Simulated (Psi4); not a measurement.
# C2H2NO (SMILES [H]/N=C/[C]=O) at UHF/aug-cc-pV(T+d)Z (sfX2C, density fitting)

Aim: the vertical doublet–quartet gap of C2H2NO at UHF/aug-cc-pV(T+d)Z (sfX2C, density fitting), from 2 runs. Input form: a Python script.

Program for the calculation: Psi4 1.11.

2 further runs of the same task are left out: 2 set aside as unsound or not needed.

## 1. The molecule

The species is C2H2NO (6 atoms), meant as a doublet with charge 0. As SMILES, `[H]/N=C/[C]=O`. The coordinates come from a GFN2-xTB relaxation.

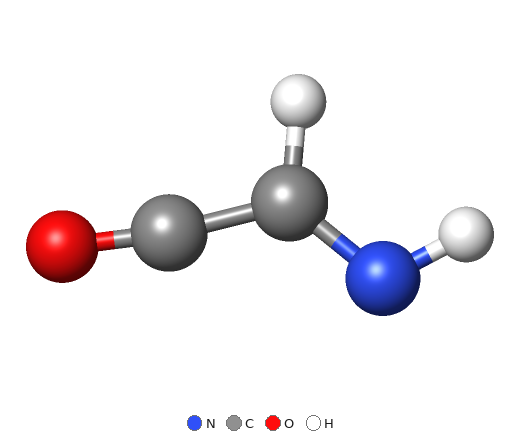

The structure, seen from a chosen angle (nitrogen blue, carbon grey, oxygen red, hydrogen white).

## 2. The energy at UHF/aug-cc-pV(T+d)Z (sfX2C, density fitting)

run.py reads:

```python
import psi4

psi4.set_memory(1600000000)
psi4.set_num_threads(1)
psi4.set_output_file('run.log', False)

geom = psi4.geometry("""
0 2
N     -1.06523862     1.02646144    -2.02336756
C     -0.19292214     0.25877910     0.16013539
C      1.41757805    -1.65543788     0.56368641
O      2.79139005    -3.25919175     1.16830428
H     -2.26559265     2.51475304    -1.86404475
H     -0.68523359     1.11461716     1.99530512
units bohr
""")

psi4.set_options(dict(reference='uhf', scf_type='mem_df', relativistic='x2c'))

result = psi4.energy('scf/aug-cc-pV(T+d)Z', molecule=geom)
print(f'scf/aug-cc-pV(T+d)Z energy: {result:.10f} Eh')
```

The run is started by

```console
$ python run.py
```

run.log, cut to the lines that bear on the results:

```text
[...]
  Running in c1 symmetry.
[...]
  Nuclear repulsion =   96.174411284646837
[...]
  Multiplicity = 2
[...]
  Nalpha       = 15
  Nbeta        = 14
[...]
    Number of basis functions: 230
[...]
    WARNING: The X2C and Dirac Hamiltonians have substatially different eigenvalues!
             This is probably caused by the recontraction of the basis set.
[...]
   @DF-UHF iter   1:  -206.17049377712053   -8.73676e-01   2.30955e-03 DIIS/ADIIS
[...]
   @DF-UHF iter  14:  -206.32260961983147   -2.73447e-07   5.09698e-07 DIIS
[...]
   @S^2 Observed:                8.575254851E-01
[...]
    Orbital Energies [Eh]
    ---------------------
    Alpha Occupied:
       1A    -20.661229     2A    -15.596711     3A    -11.391848
       4A    -11.298056     5A     -1.493482     6A     -1.250586
       7A     -1.024394     8A     -0.767998     9A     -0.719580
      10A     -0.693081    11A     -0.684402    12A     -0.601058
      13A     -0.555957    14A     -0.472598    15A     -0.336770
    Alpha Virtual:
      16A      0.022582    17A      0.041561    18A      0.057698
      19A      0.082838    20A      0.085211    21A      0.101437
      22A      0.103375    23A      0.105249    24A      0.128635
      25A      0.130625    26A      0.144637    27A      0.151014
[...]
  @DF-UHF Final Energy:  -206.32260961983147
   => Energetics <=
    Nuclear Repulsion Energy =             96.1744112846468369
    One-Electron Energy =                -470.6483874376225458
    Two-Electron Energy =                 168.1513665331442269
    Total Energy =                       -206.3226096198314679
  UHF NO Occupations:
  HONO-2 :   13  A 1.9980500
  HONO-1 :   14  A 1.9506044
[...]
 Multipole Moments:
 ------------------------------------------------------------------------------------
     Multipole            Electronic (a.u.)      Nuclear  (a.u.)        Total (a.u.)
 ------------------------------------------------------------------------------------
 L = 1.  Multiply by 2.5417464519 to convert [e a0] to [Debye]
 Dipole X            :          1.6833900           -2.1901451           -0.5067552
 Dipole Y            :         -1.9941160            2.6924041            0.6982880
 Dipole Z            :          0.4795469            0.0858836            0.5654305
 Magnitude           :                                                    1.0315612
[...]
```

On the terminal:

```text
scf/aug-cc-pV(T+d)Z energy: -206.3226096198 Eh
```

It took 4.8 s on 1 thread of Intel Xeon 6975P-C (Granite Rapids), shared host; peak memory 0.47 GiB.

## 3. The quartet, same level

c2h2no.sdf reads:

```

     RDKit          3D

  6  5  0  0  0  0  0  0  0  0999 V2000
   -0.5637    0.5432   -1.0707 N   0  0  0  0  0  2  0  0  0  0  0  0
   -0.1021    0.1369    0.0847 C   0  0  0  0  0  3  0  0  0  0  0  0
    0.7501   -0.8760    0.2983 C   0  0  0  0  0  2  0  0  0  0  0  0
    1.4771   -1.7247    0.6182 O   0  0  0  0  0  1  0  0  0  0  0  0
   -1.1989    1.3308   -0.9864 H   0  0  0  0  0  0  0  0  0  0  0  0
   -0.3626    0.5898    1.0559 H   0  0  0  0  0  0  0  0  0  0  0  0
  2  1  1  0
  3  2  1  0
  4  3  1  0
  5  1  1  0
  6  2  1  0
M  RAD  4   1   2   2   2   3   3   4   2
M  END
$$$$
```

job.py reads:

```python
import psi4
from rdkit import Chem

psi4.set_memory(1600000000)
psi4.set_num_threads(1)
psi4.core.set_output_file('c2h2no.out', False)

rd = Chem.SDMolSupplier('c2h2no.sdf', removeHs=False, sanitize=False)[0]
xyz = rd.GetConformer().GetPositions()
atoms = '\n'.join(f'{a.GetSymbol()} {x:.4f} {y:.4f} {z:.4f}' for a, (x, y, z) in zip(rd.GetAtoms(), xyz))
geom = psi4.geometry('0 4\n' + atoms + '')

psi4.set_options({
    'reference': 'uhf',
    'scf_type': 'mem_df',
    'relativistic': 'x2c',
})

result, w = psi4.energy('hf/aug-cc-pV(T+d)Z', return_wfn=True)
print(f'total energy {result:.8f} hartree = {result * 27.211386:.5f} eV')
```

The run is started by

```console
$ python job.py
```

c2h2no.out, cut to the lines that bear on the results:

```text
[...]
  Running in c1 symmetry.
[...]
  Nuclear repulsion =   96.175477716281435
[...]
  Multiplicity = 4
[...]
  Nalpha       = 16
  Nbeta        = 13
[...]
    Number of basis functions: 230
[...]
    WARNING: The X2C and Dirac Hamiltonians have substatially different eigenvalues!
             This is probably caused by the recontraction of the basis set.
[...]
   @DF-UHF iter   1:  -206.04525387830881   -7.48350e-01   1.91737e-03 ADIIS/DIIS
[...]
   @DF-UHF iter  12:  -206.17607338793002   -4.63662e-07   6.66923e-07 DIIS
[...]
   @S^2 Observed:                3.803882697E+00
[...]
    Orbital Energies [Eh]
    ---------------------
    Alpha Occupied:
       1A    -20.587899     2A    -15.703060     3A    -11.322681
       4A    -11.286822     5A     -1.435248     6A     -1.331495
       7A     -1.045073     8A     -0.789311     9A     -0.787865
      10A     -0.692691    11A     -0.652795    12A     -0.642964
      13A     -0.595806    14A     -0.586894    15A     -0.349726
      16A     -0.251405
    Alpha Virtual:
      17A      0.017115    18A      0.039214    19A      0.058787
      20A      0.082179    21A      0.094552    22A      0.102770
      23A      0.107050    24A      0.111091    25A      0.132113
[...]
  @DF-UHF Final Energy:  -206.17607338793002
   => Energetics <=
    Nuclear Repulsion Energy =             96.1754777162814349
    One-Electron Energy =                -470.8005473010085211
    Two-Electron Energy =                 168.4489961967970828
    Total Energy =                       -206.1760733879300176
  UHF NO Occupations:
  HONO-2 :   14  A 1.0000000
  HONO-1 :   15  A 1.0000000
[...]
 Multipole Moments:
 ------------------------------------------------------------------------------------
     Multipole            Electronic (a.u.)      Nuclear  (a.u.)        Total (a.u.)
 ------------------------------------------------------------------------------------
 L = 1.  Multiply by 2.5417464519 to convert [e a0] to [Debye]
 Dipole X            :          0.8787215           -2.1900907           -1.3113692
 Dipole Y            :         -1.1452997            2.6924261            1.5471264
 Dipole Z            :         -0.5096196            0.0859436           -0.4236759
 Magnitude           :                                                    2.0719050
[...]
```

The script printed:

```text
total energy -206.17607339 hartree = -5610.33672 eV
```

It took 4.5 s on 1 thread of Intel Xeon 6975P-C (Granite Rapids), shared host; peak memory 0.5 GiB.

## 4. Outcome

At UHF/aug-cc-pV(T+d)Z (sfX2C, density fitting):

| quantity | value |
| --- | --- |
| doublet: total energy | -206.32261 Eh |
| doublet: dipole moment | 2.62 D |
| doublet: HOMO energy (highest over α and β) | -9.16 eV |
| doublet: LUMO energy (lowest over α and β) | 0.61 eV |
| doublet: ⟨S²⟩ | 0.858 |
| quartet: total energy | -206.17607 Eh |
| quartet: dipole moment | 5.27 D |
| quartet: HOMO energy (highest over α and β) | -6.84 eV |
| quartet: LUMO energy (lowest over α and β) | -0.47 eV |
| quartet: ⟨S²⟩ | 3.804 |
| vertical energy of the quartet above the doublet | 3.987 eV |

At this shape the quartet lies 3.99 eV (385 kJ/mol) above the doublet. ⟨S²⟩ (doublet) is 0.86 where a pure doublet has 0.75: the reference is spin-contaminated.
